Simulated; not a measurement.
# TiC/MoS2/TiC: conductance against the thickness of the layer

How fast does the current through TiC/MoS2/TiC fall with each added layer? Both electrodes are TiC rock salt(111); the barrier is MoS2 3R layers (two layers in the relaxed core). In the first transport cell, after relaxation, the nearest pair of electrode and barrier is Ti–S at 2.49 Å, along the normal, at the lower face and Ti–S at 2.49 Å, along the normal, at the upper one. All share a net of side 3.17 Å, which strains the lower electrode by +3.5 % and the barrier by +0.0 %, against typed lattice constants near PBE's. The first steps treat the bulk electrodes alone.

Calculated with an electronic-structure code; PBE+D3(BJ) DFT, plane waves, PAW files, in the first sound run; inputs show where later runs differ.

**1. Set-up**

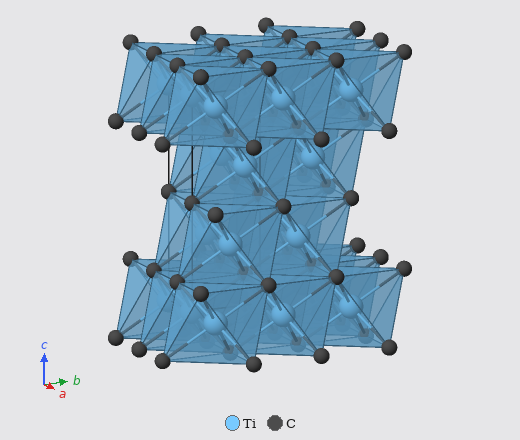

The starting structure, seen slightly off an axis (titanium blue, carbon dark grey). 2×2×1 cells are drawn. Some periodic images of atoms are drawn too.

**2. The strained electrode**

The electrode is held to the junction's net and relaxed along the normal; its spacing is used for the ideal lead layers.

Contents of input.yaml:

```yaml
crystal:
  lattice:
    - [3.17, 0.0, 0.0]
    - [-1.585, 2.74530053, 0.0]
    - [0.0, 0.0, 7.3142082553]
  atoms:
    - { symbol: Ti, position: [0.0, 0.0, 0.0] }
    - { symbol: C, position: [0.3333333333, 0.6666666667, 0.1666666667] }
    - { symbol: Ti, position: [0.6666666667, 0.3333333333, 0.3333333333] }
    - { symbol: C, position: [0.0, 0.0, 0.5] }
    - { symbol: Ti, position: [0.3333333333, 0.6666666667, 0.6666666667] }
    - { symbol: C, position: [0.6666666667, 0.3333333333, 0.8333333333] }
kpoints:
  mp_grid: { grid: [12, 12, 4] }
scf:
  occupations: { method: fermi_dirac, width: 0.1 }
  max_iter: 150
hamiltonian:
  xc: pbe
  dispersion: d3bj
relax:
  f_tol: 0.01
  max_steps: 40
  cell: { fix: [a, b, angles] }
```

On the command line:

```console
dft run input.yaml --threads 4 --pin off --max-ram 10240MiB --backend cpu --events-out ev --progress --plain --runs-dir out
```

Numbers of over 12 decimals in the logs are rounded to 6 here.

Output:

```text
Engine: dft, aarch64-unknown-linux-gnu
Pseudopotentials: kind: paw
Pseudopotential: Ti, paw, valence charge 12, recommended cutoff 420 eV (normal), Ti.paw
Pseudopotential: C, paw, valence charge 4, recommended cutoff 420 eV (normal), C.paw
Functional definition: PBE
  parameter kappa = 0.804
  parameter beta = 0.066725
  exchange = pbe_x(kappa = kappa, mu = beta*pi^2/3)
  correlation = pbe_c(beta = beta)
Crystal: 6 atoms, lattice volume = 63.653 Å³
Basis set: ecut = 420 eV, 1213 PW (Γ), exchange–correlation on 48×48×100 points (8 copies of the dense FFT grid, shifted against one another)
Bands: 30, of which v1, the nominal top of the filled ones, is band 24 counted from 1 (23 counted from 0)
Symmetry: 36 space group operations
Space group: R-3m (ITA 166), of the structure as read, at distance tolerance 4.0e-5 Å
k-points: 69 of 576
Non-local potential: Ti, projectors of the file, l = 0: 3, l = 1: 2, l = 2: 3, l = 3: 1
Non-local potential: C, projectors of the file, l = 0: 2, l = 1: 2, l = 2: 1
PAW form: soft (Blöchl's): semilocal exchange-correlation on the pseudo side does not see the compensation charge
PAW one-centre angular grid: Ti, 590 points (default); XC on 64 Gauss nodes
PAW one-centre angular grid: C, 110 points (default); XC on 64 Gauss nodes
Initial density: superposition of atomic densities (neutral atoms: chi_scale 0, normalization atom), corrected by the library's trained network
Initial wavefunctions: pseudopotential atomic-orbital guess
Functional: x = pbe(κ = 0.804, μ = 0.219515), c = pbe(β = 0.066725)
SCF iter   1: F=—  HF=-8259.160242 eV  |F-HF|=—  |Δ(HF+E_count)|=         —  Δρ=3.86e-3  dr2=6.32e-3  ethr=1.77e-3  ⟨swp⟩=4.0  Hψ=7755  notcnv=0
preconditioner: auto → Kerker (q_TF=auto, 2.603 Å⁻¹)  [metal: Δε(μ)=0.140 eV  Ē_g=6.526 eV  σ=0.100 eV  W_gap=0.34  n_scr=24 (ndim 8)  ℏωp=22.8 eV  f_vac=0.000  D(μ)=0.94/eV (n_scr^D=2)]
SCF iter   2: F=—  HF=-8259.159054 eV  |F-HF|=—  |Δ(HF+E_count)|=   1.19e-3  Δρ=1.85e-3  dr2=9.78e-4  ethr=1.32e-5  ⟨swp⟩=2.2  Hψ=3212  notcnv=0
SCF iter   3: F=—  HF=-8259.159086 eV  |F-HF|=—  |Δ(HF+E_count)|=   3.23e-5  Δρ=1.03e-3  dr2=3.09e-4  ethr=2.04e-6  ⟨swp⟩=2.0  Hψ=2497  notcnv=0
SCF iter   4: F=—  HF=-8259.159097 eV  |F-HF|=—  |Δ(HF+E_count)|=   1.10e-5  Δρ=1.32e-4  dr2=9.22e-6  ethr=6.44e-7  ⟨swp⟩=2.2  Hψ=2544  notcnv=0
SCF iter   5: F=—  HF=-8259.159090 eV  |F-HF|=—  |Δ(HF+E_count)|=   7.14e-6  Δρ=2.68e-5  dr2=2.69e-7  ethr=1.92e-8  ⟨swp⟩=2.0  Hψ=2895  notcnv=0
SCF iter   6: F=-8259.159090 eV  HF=-8259.159090 eV  |F-HF|=1.31e-9  |Δ(HF+E_count)|=   9.50e-9  Δρ=8.89e-6  dr2=3.37e-8  ethr=2.08e-10  ⟨swp⟩=4.0  Hψ=6313  notcnv=0
SCF 1 converged in 6 iterations: F = -8259.159090 eV  dr2 = 3.37e-8
  greatest PAW one-centre occupation: 0.999 electrons in one spin orbital (limit 2), on the Ti atom at site 4 (counted from 0), in its partial waves of l = 0
relax step   1: F+E_penalty+E_count = -8259.15909023 eV  Δ(F+E_penalty+E_count) = +0.000e0 eV  max|allowed force component| = 3.186e-26 eV/Å  Δτ_max = 0.0000 Å  P = -16.351 GPa  Ω = 63.653 Å³  fix = [a, b, alpha, beta, gamma]  reactions: a -22.284, b -22.284 GPa  (6 SCF iters, dr2 threshold 1.00e-7 eV, accepted)
Crystal: 6 atoms, lattice volume = 62.690 Å³
Basis set: ecut = 420 eV, 1201 PW (Γ), exchange–correlation on 48×48×100 points (8 copies of the dense FFT grid, shifted against one another)
Initial density: handed on by an earlier stage of this run
Initial wavefunctions: those handed on with the density
iter 1 solved again at ethr=1.08e-5 eV; its pass at ethr=3.10e-3 eV (dr2=5.19e-3 eV) is discarded
SCF iter   1: F=—  HF=-8259.170297 eV  |F-HF|=—  |Δ(HF+E_count)|=         —  Δρ=2.82e-3  dr2=5.65e-3  ethr=1.08e-5  ⟨swp⟩=1.7  Hψ=10998  notcnv=0
preconditioner: auto → Kerker (q_TF=auto, 2.610 Å⁻¹)  [metal: Δε(μ)=0.087 eV  Ē_g=6.629 eV  σ=0.100 eV  W_gap=0.21  n_scr=22 (ndim 8)  ℏωp=23.0 eV  f_vac=0.000  D(μ)=0.91/eV (n_scr^D=2)]
SCF iter   2: F=—  HF=-8259.169352 eV  |F-HF|=—  |Δ(HF+E_count)|=   9.45e-4  Δρ=1.12e-3  dr2=5.27e-4  ethr=1.08e-5  ⟨swp⟩=2.0  Hψ=2900  notcnv=0
SCF iter   3: F=—  HF=-8259.169297 eV  |F-HF|=—  |Δ(HF+E_count)|=   5.52e-5  Δρ=5.68e-4  dr2=1.30e-4  ethr=1.10e-6  ⟨swp⟩=2.4  Hψ=2986  notcnv=0
SCF iter   4: F=—  HF=-8259.169281 eV  |F-HF|=—  |Δ(HF+E_count)|=   1.61e-5  Δρ=1.40e-4  dr2=9.09e-6  ethr=2.71e-7  ⟨swp⟩=2.1  Hψ=2758  notcnv=0
SCF iter   5: F=-8259.169279 eV  HF=-8259.169279 eV  |F-HF|=1.98e-7  |Δ(HF+E_count)|=   1.59e-6  Δρ=2.68e-5  dr2=4.64e-7  ethr=1.25e-9  ⟨swp⟩=2.9  Hψ=7391  notcnv=0
SCF 2 converged in 5 iterations: F = -8259.169279 eV  dr2 = 4.64e-7
relax step   2: F+E_penalty+E_count = -8259.16927926 eV  Δ(F+E_penalty+E_count) = -1.019e-2 eV  max|allowed force component| = 8.061e-26 eV/Å  Δτ_max = 0.0000 Å  P = -13.227 GPa  Ω = 62.690 Å³  energy of the carried Pulay correction = +1.528e-3 eV  fix = [a, b, alpha, beta, gamma]  reactions: a -20.661, b -20.661 GPa  (5 SCF iters, dr2 threshold 6.00e-7 eV, accepted)
Crystal: 6 atoms, lattice volume = 62.948 Å³
iter 1 solved again at ethr=8.87e-7 eV; its pass at ethr=3.10e-3 eV (dr2=4.26e-4 eV) is discarded
SCF iter   1: F=—  HF=-8259.170230 eV  |F-HF|=—  |Δ(HF+E_count)|=         —  Δρ=7.36e-4  dr2=3.81e-4  ethr=8.87e-7  ⟨swp⟩=2.0  Hψ=10554  notcnv=0
preconditioner: auto → Kerker (q_TF=auto, 2.608 Å⁻¹)  [metal: Δε(μ)=0.106 eV  Ē_g=6.592 eV  σ=0.100 eV  W_gap=0.25  n_scr=24 (ndim 8)  ℏωp=22.9 eV  f_vac=0.000  D(μ)=0.92/eV (n_scr^D=2)]
SCF iter   2: F=—  HF=-8259.170172 eV  |F-HF|=—  |Δ(HF+E_count)|=   5.76e-5  Δρ=2.97e-4  dr2=3.64e-5  ethr=7.94e-7  ⟨swp⟩=2.0  Hψ=2901  notcnv=0
SCF iter   3: F=—  HF=-8259.170169 eV  |F-HF|=—  |Δ(HF+E_count)|=   3.82e-6  Δρ=1.49e-4  dr2=8.64e-6  ethr=7.58e-8  ⟨swp⟩=2.6  Hψ=3263  notcnv=0
SCF iter   4: F=—  HF=-8259.170168 eV  |F-HF|=—  |Δ(HF+E_count)|=   9.29e-7  Δρ=3.90e-5  dr2=6.62e-7  ethr=1.80e-8  ⟨swp⟩=2.1  Hψ=2731  notcnv=0
SCF iter   5: F=-8259.170168 eV  HF=-8259.170168 eV  |F-HF|=1.51e-8  |Δ(HF+E_count)|=   1.19e-7  Δρ=7.09e-6  dr2=3.34e-8  ethr=1.25e-9  ⟨swp⟩=4.0  Hψ=5961  notcnv=0
SCF 3 converged in 5 iterations: F = -8259.170168 eV  dr2 = 3.34e-8
relax step   3: F+E_penalty+E_count = -8259.17016761 eV  Δ(F+E_penalty+E_count) = -8.884e-4 eV  max|allowed force component| = 1.554e-25 eV/Å  Δτ_max = 0.0000 Å  P = -14.086 GPa  Ω = 62.948 Å³  energy of the carried Pulay correction = +1.117e-3 eV  fix = [a, b, alpha, beta, gamma]  reactions: a -21.118, b -21.118 GPa  (5 SCF iters, dr2 threshold 6.00e-7 eV, accepted)
[...]
relax step   4: F+E_penalty+E_count = -8259.16911288 eV  Δ(F+E_penalty+E_count) = +1.055e-3 eV  max|allowed force component| = 5.477e-26 eV/Å  Δτ_max = 0.0000 Å  P = -14.105 GPa  Ω = 62.948 Å³  fix = [a, b, alpha, beta, gamma]  reactions: a -21.127, b -21.127 GPa  stress off target by 5.98e-2 GPa on what of the cell is left free  SCF on the basis re-selected at this cell (its energy is not comparable with the rows above)  (5 SCF iters)
[...]
relax step   5: F+E_penalty+E_count = -8259.16912945 eV  Δ(F+E_penalty+E_count) = -1.658e-5 eV  max|allowed force component| = 7.012e-26 eV/Å  Δτ_max = 0.0000 Å  P = -14.074 GPa  Ω = 62.939 Å³  energy of the carried Pulay correction = +1.484e-5 eV  fix = [a, b, alpha, beta, gamma]  reactions: a -21.111, b -21.111 GPa  (4 SCF iters, dr2 threshold 8.93e-9 eV, accepted)
iter 1 solved again at ethr=3.32e-8 eV; its pass at ethr=3.10e-3 eV (dr2=1.59e-5 eV) is discarded
SCF iter   1: F=—  HF=-8259.169118 eV  |F-HF|=—  |Δ(HF+E_count)|=         —  Δρ=1.53e-6  dr2=1.02e-9  ethr=3.32e-8  ⟨swp⟩=3.1  Hψ=12241  notcnv=0
eigensolver tolerance schedule: the retry pair's looser diagonalisation over-reported the residual by 15665.34 of it (diagonalisation noise at 0.20 of the residual, at the tolerance the schedule requests for it); recorded, not acted on — ethr = c·dr2/N_el stays at c = 1.0e-1
SCF iter   2: F=—  HF=-8259.169123 eV  |F-HF|=—  |Δ(HF+E_count)|=   4.27e-6  Δρ=8.92e-7  dr2=3.62e-10  ethr=2.12e-12  ⟨swp⟩=3.3  Hψ=4217  notcnv=0
SCF iter   3: F=—  HF=-8259.169123 eV  |F-HF|=—  |Δ(HF+E_count)|=  9.09e-12  Δρ=4.29e-7  dr2=1.27e-10  ethr=1.00e-12  ⟨swp⟩=2.0  Hψ=2894  notcnv=0
SCF iter   4: F=-8259.169123 eV  HF=-8259.169123 eV  |F-HF|=0.00e0  |Δ(HF+E_count)|=  2.00e-11  Δρ=1.18e-7  dr2=4.52e-12  ethr=1.00e-12  ⟨swp⟩=4.0  Hψ=6022  notcnv=0
SCF 6 converged in 4 iterations: F = -8259.169123 eV  dr2 = 4.52e-12
relax step   6: F+E_penalty+E_count = -8259.16912269 eV  Δ(F+E_penalty+E_count) = +6.767e-6 eV  max|allowed force component| = 7.165e-26 eV/Å  Δτ_max = 0.0000 Å  P = -14.074 GPa  Ω = 62.939 Å³  fix = [a, b, alpha, beta, gamma]  reactions: a -21.111, b -21.111 GPa  stress off target by 7.50e-4 GPa on what of the cell is left free  SCF on the basis re-selected at this cell (its energy is not comparable with the rows above)  (4 SCF iters)
basis re-selected at this cell: Δ(F+E_penalty+E_count) = +6.767e-6 eV, ΔP = -0.000 GPa vs the last step (what re-selecting the basis moved, of the pressure what is left beyond the Pulay correction that the steps carried, after the strain that the cell walked since its last selection, with what the two solves' SCF thresholds leave and, on support functions, any second-order correction that the steps lacked; it is no m [...]
SCF converged after 4 iterations
Free energy (F): -8259.169123 eV
Harris-Foulkes:  -8259.169123 eV  (|F-HF|=0.00e0)
Internal energy: -8259.138058 eV  (E = F + TS)
E sigma→0 (E₀):  -8259.153590 eV
Entropy (-TS):   -0.031064 eV (-5.177 meV/atom)
Fermi energy:    14.208213 eV
--- Per-component energies (eV) ---
  E_band       = -358.700349
  E_kinetic    = 1080.974607
  E_local      = -2383.924214  (includes V_loc(G=0)·N_el)
  E_nonlocal   = 95.716056
  E_hartree    = 961.609493
  E_xc         = -440.424182
  E_vxc        = -549.836465  (∫ρ·V_xc dr)
  E_paw        = -3435.131694  (= ΣΔE_a)
  E_vpaw       = -524.849748  (= ΣTr[D̂ρ^β])
  E_aug_tail   = 0.000405  (compensation charges beyond the density's cutoff)
  E_ewald      = -4135.372650
  E_disp       = -2.585879  (pairwise vdW)
  E_smearing   = -0.031064  (= −TS)
  E_closure    = 0.000000  (closes the sum)
  Σ components = -8259.169123   (vs F -8259.169123, Δ=0.00e0)
--- Forces (eV/Å), atoms counted from 1 ---
  atom   1  Ti     0.00000000     0.00000000     0.00000000
  atom   2  C      0.00000000     0.00000000     0.00000000
  atom   3  Ti    -0.00000000    -0.00000000    -0.00000000
  atom   4  C      0.00000000     0.00000000     0.00000000
  atom   5  Ti     0.00000000     0.00000000     0.00000000
  atom   6  C     -0.00000000    -0.00000000     0.00000000
  max |Σ_I F_I| component: 6.75e-26 eV/Å
--- Stress (GPa, compression-positive) ---
      -21.111013       0.000000       0.000000
       -0.000000     -21.111013      -0.000000
       -0.000000      -0.000000      -0.000750
  P = ⅓ Tr σ = -14.0743 GPa (-140.743 kbar)
--- Relaxed structure (4 steps of the walk, 4 accepted, 2 SCFs on fresh bases) ---
  F+E_penalty+E_count = -8259.16912269 eV   max|allowed force component| = 7.165e-26 eV/Å   (the final SCF, on the basis selected at the relaxed cell)
  cell:  # Å, volume = 62.9387 Å³
    - [3.170000, 0, 0]
    - [-1.585000, 2.745301, 0]
    - [0, 0, 7.232170]
  atoms:
    - { symbol: Ti, position: [0, 0, 0] }
    - { symbol: C, position: [0.333333, 0.666667, 0.166667] }
    - { symbol: Ti, position: [0.666667, 0.333333, 0.333333] }
    - { symbol: C, position: [0, 0, 0.5] }
    - { symbol: Ti, position: [0.333333, 0.666667, 0.666667] }
    - { symbol: C, position: [0.666667, 0.333333, 0.833333] }
```

The job ended after 9 s (4 threads of Arm Neoverse V1, shared host; peak memory 0.41 GiB).

The steps of the relaxation:

```csv
step,energy less that of the first step (eV),largest force component (eV/Å),pressure (GPa),volume (Å³)
1,0.0000,0.0000,-16.35,63.65
2,-0.0102,0.0000,-13.23,62.69
3,-0.0111,0.0000,-14.09,62.95
4*,-0.0100,0.0000,-14.10,62.95
5,-0.0100,0.0000,-14.07,62.94
6*,-0.0100,0.0000,-14.07,62.94
```

Relaxation steps marked * repeat the geometry before them on a plane-wave basis chosen anew for their cell, so energy and pressure can jump there.

Forces are held to the 36 operations that the run works with; a distortion that breaks them can't arise in this run.

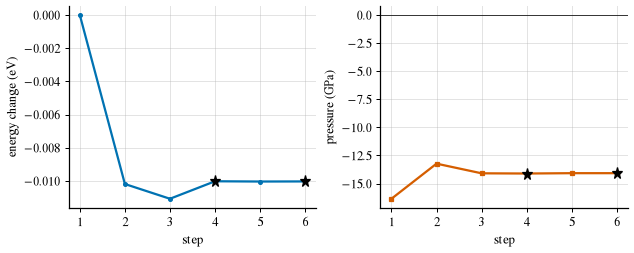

Energy and pressure along the relaxation. Stars mark steps on a basis chosen anew.

```csv
"conventional cell, symmetrised",before,after,change
a (Å),3.170,3.170,+0.0 %
b (Å),3.170,3.170,+0.0 %
c (Å),7.314,7.232,-1.1 %
volume (Å³/atom),10.61,10.49,-1.1 %
```

Final coordinates:

```xyz
6
Lattice="3.1700 0.0000 0.0000 -1.5850 2.7453 0.0000 0.0000 0.0000 7.2322" Properties=species:S:1:pos:R:3 pbc="T T T"
Ti    0.0000    0.0000    0.0000
C     0.0000    1.8302    1.2054
Ti    1.5850    0.9151    2.4107
C     0.0000    0.0000    3.6161
Ti    0.0000    1.8302    4.8214
C     1.5850    0.9151    6.0268
```

Numbers from this step:

```
free energy  : -8259.1691 eV
Fermi energy : 14.21 eV
pressure     : -14.07 GPa
```

(Part 1 of 6 ends here.)

[Logs are printed without paths, hosts, clocks, repeated set-up lines and the standing remarks that a program may print on its own settings, such as how far it seeks lower states.]

[Hosts, paths, dates, database ids (printed as entryN), source tags and the programs' standing remarks are cut or masked in the printed files.]
